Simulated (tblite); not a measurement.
## Property calculation of Sn$_{3}$H$_{6}$

- system: Sn$_{3}$H$_{6}$ (cyclo-(SnH2)3)
- method: GFN2-xTB, R-SCC (tblite 0.8.0)

The geometry comes from this level: GFN1-xTB.

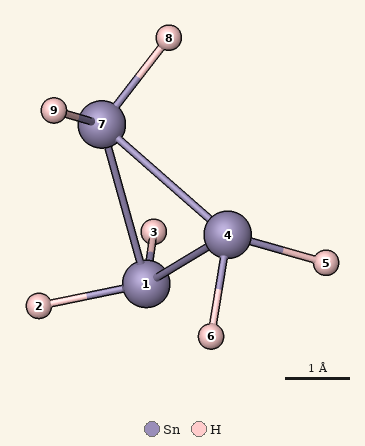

Figure 1. The input geometry (ball-and-stick view, seen at a tilt; atoms are numbered from 1 in the order of the input). Sticks mark near contacts. Bond lengths as drawn: H–Sn 1.73 Å and Sn–Sn 2.88 to 2.89 Å.

### Input file (xtb_job.py)
```python
# GFN2-xTB single point with population analysis
import json
import numpy as np
from tblite.interface import Calculator
from tblite.interface import symbols_to_numbers

geometry = """
Sn    -1.620040     0.330830     0.220470
H     -2.403240    -1.002770     1.000920
H     -1.831260     1.352930     1.602450
Sn     0.695160     0.211020    -1.498010
H      0.316060     1.782610    -2.121060
H     -0.250510    -0.575950    -2.718180
Sn     0.918900    -0.548110     1.276270
H      2.358660     0.407620     1.419920
H      1.816260    -1.958180     0.817210
"""
lines = [l.split() for l in geometry.strip().splitlines()]
symbols = [l[0] for l in lines]
numbers = np.array(symbols_to_numbers(symbols))
positions = np.array([l[1:4] for l in lines], float) / 0.529177210903

calc = Calculator("GFN2-xTB", numbers, positions, charge=0, uhf=0)
calc.add("bond-orders")
calc.add("molecular-multipoles")
res = calc.singlepoint()

thr = 0.1
print(f"Total energy: {res.get('energy') * 627.5095:.8f} kcal/mol")
eps = np.atleast_2d(res.get("orbital-energies")) * 27.211386
occ = np.atleast_2d(res.get("orbital-occupations"))
filled = occ.sum(axis=0) if eps.shape[0] == 1 else occ[0]
homo = np.nonzero(filled > 0.5)[0].max()
print(f"HOMO {eps[0, homo]:.4f} eV")
if homo + 1 < eps.shape[1]:
    print(f"LUMO {eps[0, homo + 1]:.4f} eV, gap {eps[0, homo + 1] - eps[0, homo]:.4f} eV")
mu = res.get("dipole") * 2.541746
print(f"|mu|: {np.linalg.norm(mu):.4f} D, components " + " ".join(f"{c:.4f}" for c in mu))
q = res.get("charges")
print("atom     charge    atomic energy/Eh")
for i, (s, e) in enumerate(zip(symbols, res.get("energies"))):
    print(f"{s:<2}{i + 1:<3} {q[i]:9.4f} {e:14.6f}")
bo = res.get("bond-orders")
bo = bo[..., 0] if bo.ndim == 3 else bo
print("Wiberg-Mayer bond orders above {}:".format(thr))
for i in range(len(symbols)):
    for k in range(i):
        if bo[i, k] > thr:
            print(f"  {symbols[k]}{k + 1}-{symbols[i]}{i + 1}  {bo[i, k]:.3f}")
print("traceless quadrupole (xx xy yy xz yz zz, e bohr^2):", np.round(res.get("quadrupole"), 4))
out = {k: np.asarray(res.get(k)).tolist() for k in ("energy", "gradient", "charges", "dipole", "orbital-energies", "orbital-occupations", "bond-orders", "energies", "quadrupole")}
out.update(symbols=symbols, positions=(positions * 0.529177210903).tolist())
json.dump(out, open("results.json", "w"))
```

Run on 1 thread of Arm Neoverse V2, 128 GiB of memory available, shared host.

Command:
```bash
python xtb_job.py
```

### Log
```
------------------------------------------------------------
  cycle        total energy    energy error   density error
------------------------------------------------------------
      1     -9.323931797387  -9.3389514E+00   7.5542292E-01
      2     -9.379362515076  -5.5430718E-02   4.6375065E-01
      3     -9.373800793956   5.5617211E-03   1.8512358E-01
      4     -9.384673994798  -1.0873201E-02   4.7457604E-02
      5     -9.384870497600  -1.9650280E-04   1.5993779E-02
      6     -9.384925460140  -5.4962540E-05   6.9724873E-03
      7     -9.384929335012  -3.8748723E-06   2.2360027E-03
      8     -9.384929689332  -3.5431946E-07   5.1874158E-04
      9     -9.384929714214  -2.4882139E-08   2.3338199E-04
     10     -9.384929731571  -1.7357067E-08   1.2333696E-04
     11     -9.384929740321  -8.7501988E-09   1.9142308E-05
------------------------------------------------------------

 total:                                   0.003 sec
Total energy: -5889.13256888 kcal/mol
HOMO -11.3072 eV
LUMO -8.6687 eV, gap 2.6385 eV
|mu|: 0.0279 D, components -0.0196 -0.0197 -0.0033
atom     charge    atomic energy/Eh
Sn1      0.1597      -2.177315
H 2     -0.0800      -0.475507
H 3     -0.0798      -0.475460
Sn4      0.1600      -2.177335
H 5     -0.0798      -0.475432
H 6     -0.0802      -0.475562
Sn7      0.1603      -2.177248
H 8     -0.0808      -0.475806
H 9     -0.0794      -0.475264
Wiberg-Mayer bond orders above 0.1:
  Sn1-H2  0.844
  Sn1-H3  0.844
  Sn1-Sn4  0.196
  H2-Sn4  0.103
  H3-Sn4  0.103
  Sn4-H5  0.844
  Sn4-H6  0.844
  Sn1-Sn7  0.196
  Sn4-Sn7  0.197
  H5-Sn7  0.104
  H6-Sn7  0.103
  Sn1-H8  0.102
  Sn7-H8  0.844
  Sn1-H9  0.104
  Sn7-H9  0.843
traceless quadrupole (xx xy yy xz yz zz, e bohr^2): [-0.42    1.7774  0.8843  0.4553  1.9274 -0.4643]
```

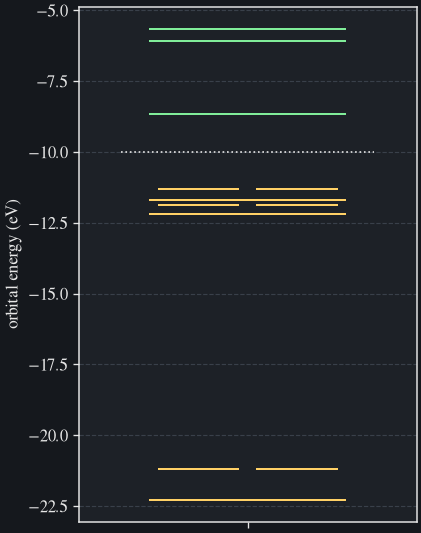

Figure 2. Orbital energies near the frontier; the dotted line parts filled from empty levels, and levels within 0.02 eV of each other stand side by side. Highest filled −11.31 eV, lowest empty −8.67 eV, 2.64 eV apart.

### Summary

```tsv
quantity	value
outcome	converged
total energy	−9.384930 hartree
basis functions	33
largest force	0.505 eV/Å
HOMO	−11.31 eV
LUMO	−8.67 eV
dipole moment	0.03 D
peak memory	0.041 GiB
```

Timing: the tblite run behind this (9 atoms in its input) took 0.12 s (wall time) on one thread of Arm Neoverse V2. The machine was shared with other jobs, which can slow a run.
